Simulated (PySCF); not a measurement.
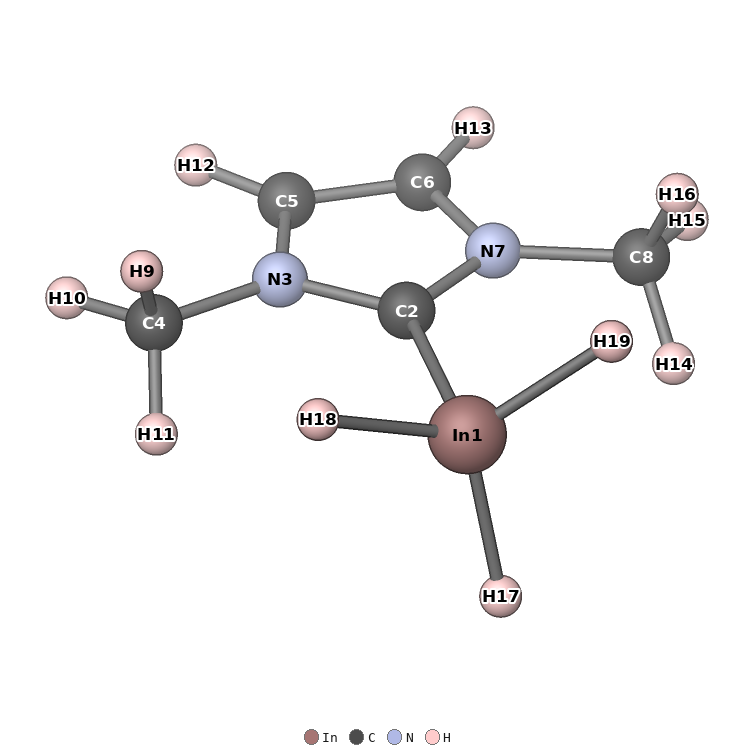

Atoms fade into the background with distance from the viewer. Computed geometry: PBE0-D3(BJ)/def2-SVP optimisation. No frequency run is at hand to confirm it as a minimum.

Question: What is the conformation of the ring C2–N3–C5–C6–N7?

Answer: It is planar. The Cremer–Pople amplitude Q is 0.00 Å.

Question: Give the torsion angles round the ring, beginning with the bond from its second to its third atom.

Answer: 0°, 0°, 0°, 0°, 0°.

Timing: the PBE0-D3(BJ)/def2-SVP geometry optimisation behind this needed 3.1 min of wall time on one thread of Arm Neoverse V2. Shared host.
